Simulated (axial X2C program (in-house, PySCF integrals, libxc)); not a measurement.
# Run report: AtGe⁻, relativistic diatomic calculation

System: AtGe⁻, single determinant with M_S = 0 and |Λ| = 0 (not the lowest found).
Method: PBE0, spin-free X2C-1e, At dyall-acv3z, Ge dyall-acv3z (cores contracted) (axial X2C program (in-house, PySCF integrals, libxc)).

### Input
```
{"zs": [85, 32], "q": -1, "bas": ["dyall-acv3z", "dyall-acv3z"], "levels": ["PBE0", "HF", "BLYP"], "cc": true, "r0": 2.68, "thr": -1.0, "nmax": 90, "npts": 10, "nst": 2, "ntry": 6}
```

The line is the task of a batch: nuclear charges, charge, bases, the levels to run, a first guess of the distance and further settings. This report covers PBE0 without spin-orbit coupling. The log is that of the reference distance 2.866 Å, started from orbitals converged before.

Launched within a batch (the task file carries these settings):
```bash
python <driver script> task.json out
```

### Output
```
spin-free X2C-1e  PBE0
basis functions 288  fitting functions 1594  grid points 5804
iter        total energy     max residual
   1     -24972.334425932     6.67e-06
   2     -24972.334425934     9.16e-06
converged
one-electron -35170.16845705  Coulomb 10196.70610688  exact exchange -123.34344717  xc functional -377.74845194  nuclear repulsion 502.21982334
```

### The points of the curve

| R (Å) | E (hartree) | dipole (D; origin at the first atom, positive when the second is positive) | highest filled (eV) | lowest empty (eV) |
| --- | --- | --- | --- | --- |
| 2.608 | −24972.331145 | −8.13 | 0.67 | 2.21 |
| 2.694 | −24972.333964 | −7.94 | 0.57 | 2.13 |
| 2.780 | −24972.334883 | −7.75 | 0.47 | 2.06 |
| 2.866 | −24972.334426 | −7.55 | 0.38 | 1.98 |
| 2.966 | −24972.332684 | −7.32 | 0.26 | 1.89 |
| 3.067 | −24972.330086 | −7.10 | 0.15 | 1.80 |
| 3.196 | −24972.326022 | −6.82 | 0.00 | 1.68 |

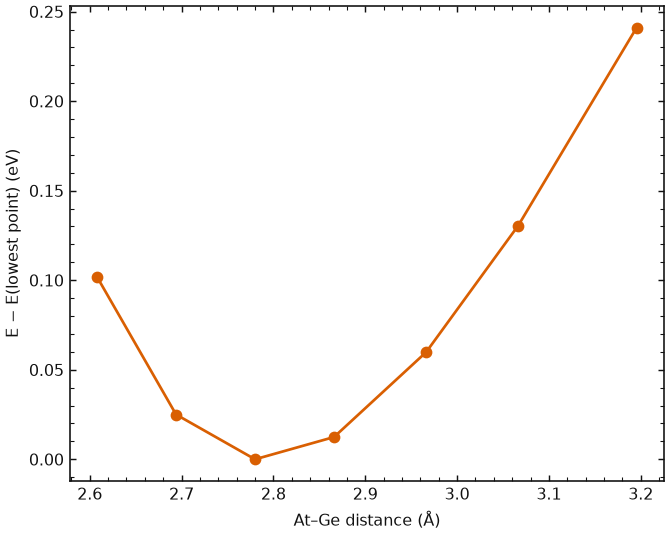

Figure 1. Energy at 7 bond lengths, for one set of occupations held fixed; the line joins the points. A polynomial of degree 5 through 7 points gives rₑ = 2.790 Å, ωₑ = 155.0 cm⁻¹, ωₑxₑ = 0.50 cm⁻¹ and Bₑ = 0.03961 cm⁻¹. The minimum lies 0.78 eV below At⁻ + Ge, each computed as one determinant at the same level.

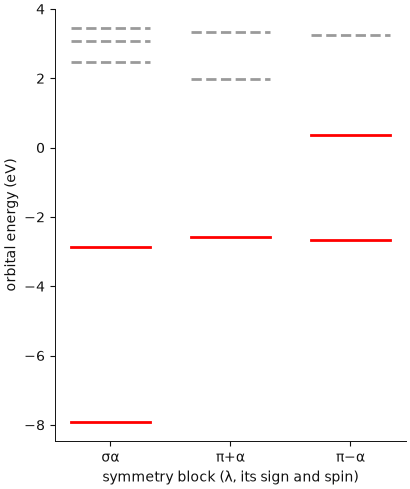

Figure 2. Orbital energies near the frontier at 2.87 Å, filled (solid) and empty (dashed); a label such as π−α means λ = −1 and α spin, and the β levels equal the α ones. The highest filled orbital (π−α; 82 % Ge p, 8 % At d) lies at 0.38 eV, the lowest empty one (π+α; 83 % Ge p, 8 % At d) at 1.98 eV. A filled level above zero is held only by the finite basis .

### Results in brief

```tsv
quantity	value
outcome	converged; a filled level lies above zero
bond length rₑ	2.790 Å
ωₑ	155.0 cm⁻¹
energy at the minimum	−24972.33489 hartree
depth below the fragments	0.78 eV
largest ⟨S²⟩ along the curve	1.00
hardware	1 thread of Arm Neoverse V1, 24 GiB of memory available, shared host
wall time	4.8 s
```

### Notes

The highest filled level (PBE0, up to 0.67 eV) lies above zero. That is common for anions, where the functional's self-interaction leaves the outer electrons unbound; only the finite basis holds them, so such levels depend on it. ⟨S²⟩ reaches 1.00 where a pure state of this multiplicity has 0.00, so the determinant is spin-contaminated. Limits: 7 of the 10 points asked for were kept.
